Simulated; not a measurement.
# CCl2F2: a trial structure relaxed

Aim: relax CCl2F2 from this start, BaMn2P2 type (I4/mmm, No. 139), and see where it ends.

Method: DFT PBE, scalar-relativistic, plane waves, PAW.

1 further run of the same task is left out (set aside as unsound or not needed).

## (1) Starting point

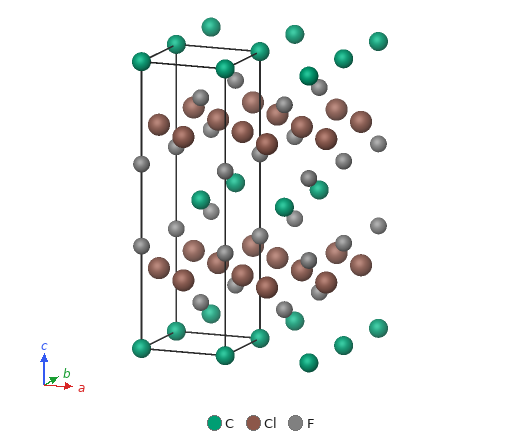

Start, viewed slightly off an axis; carbon teal, chlorine brown, fluorine grey. 2×2×1 cells are drawn. Atoms on the faces are drawn again on the opposite ones. The cell drawn here is the conventional one.

Structure file:

```cif
data_structure
_symmetry_space_group_name_H-M 'P 1'
_symmetry_Int_Tables_number 1
_cell_length_a 7.0164
_cell_length_b 7.0164
_cell_length_c 7.0164
_cell_angle_alpha 147.096
_cell_angle_beta 147.096
_cell_angle_gamma 47.222
_cell_volume 101.54
loop_
_atom_site_label
_atom_site_type_symbol
_atom_site_fract_x
_atom_site_fract_y
_atom_site_fract_z
_atom_site_occupancy
C1 C 0.00000 0.00000 0.00000 1
Cl1 Cl 0.75000 0.25000 0.50000 1
Cl2 Cl 0.25000 0.75000 0.50000 1
F1 F 0.35700 0.35700 0.00000 1
F2 F 0.64300 0.64300 0.00000 1
```

## (2) Probe: one point at the start

Input file input.yaml:

```yaml
crystal:
  lattice:
    - [-1.9871274123, 1.9871274123, 6.4289995373]
    - [1.9871274123, -1.9871274123, 6.4289995373]
    - [1.9871274123, 1.9871274123, -6.4289995373]
  atoms:
    - { symbol: C, position: [0.0, 0.0, 0.0] }
    - { symbol: Cl, position: [0.75, 0.25, 0.5] }
    - { symbol: Cl, position: [0.25, 0.75, 0.5] }
    - { symbol: F, position: [0.357, 0.357, 0.0] }
    - { symbol: F, position: [0.643, 0.643, 0.0] }
basis:
  ecutwfc: 420
kpoints:
  mp_grid: { grid: [6, 6, 6] }
hamiltonian:
  xc: pbe
scf:
  occupations: { method: gaussian, width: 0.1 }
  lower_state_search: "off"
output:
  forces: true
  stress: true
  eigenvalues: true
```

On the command line:

```sh
$ dft run input.yaml --threads 1 --pin off --max-ram 2560MiB --backend cpu --events-out ev --progress --plain --runs-dir out
```

Standard output (excerpt; [...] marks lines left out):

```text
Warning: RAYON_NUM_THREADS=1 ignored (pool sized by the plan → 1); use --threads N
[...]
Pseudopotentials: kind: paw
Pseudopotential: C, paw, valence charge 4, recommended cutoff 420 eV (normal), C.paw
Pseudopotential: Cl, paw, valence charge 7, recommended cutoff 420 eV (normal), Cl.paw
Pseudopotential: F, paw, valence charge 7, recommended cutoff 420 eV (normal), F.paw
Functional definition: PBE
[...]
Crystal: 5 atoms, lattice volume = 101.544 Å³
Basis set: ecut = 420 eV, 1977 PW (Γ), FFT grids on a1+a3, a2+a3, a3, exchange–correlation on 54×54×96 points (8 copies of the dense FFT grid, shifted against one another)
Bands: 21, of which v1, the nominal top of the filled ones, is band 16 counted from 1 (15 counted from 0)
[...]
SCF converged after 11 iterations
Free energy (F): -4010.676691 eV
[...]
E sigma→0 (E₀):  -4010.652810 eV
Entropy (-TS):   -0.047762 eV (-9.552 meV/atom)
Fermi energy:    0.290741 eV
[...]
--- Forces (eV/Å), atoms counted from 1 ---
  atom   1  C      0.00000000     0.00000000     0.00000000
  atom   2  Cl     0.00000000     0.00000000     0.00000000
  atom   3  Cl     0.00000000     0.00000000     0.00000000
  atom   4  F     -0.00000000    -0.00000000     1.64044678
  atom   5  F      0.00000000    -0.00000000    -1.64044678
[...]
--- Stress (GPa, compression-positive) ---
       -0.291498       0.000000       0.000000
        0.000000      -0.291498      -0.000000
        0.000000      -0.000000       2.476997
  P = ⅓ Tr σ = 0.6313 GPa (6.313 kbar)
--- Band table (eV; the first three rows and the last of 30) ---
[... band rows left out ...]
[...]
```

Run time: 3.9 s. Hardware: 1 thread of Oxide Virtual Turin-like (Zen 5), shared host; peak memory 0.4 GiB.

Read-out: pressure 0.6 GPa, largest force 1.64 eV/Å, gap on this mesh none (metal). With stress or forces this large, a rough relaxation on a coarse mesh goes ahead of the careful one.

(Part 1 of 3 ends here.)
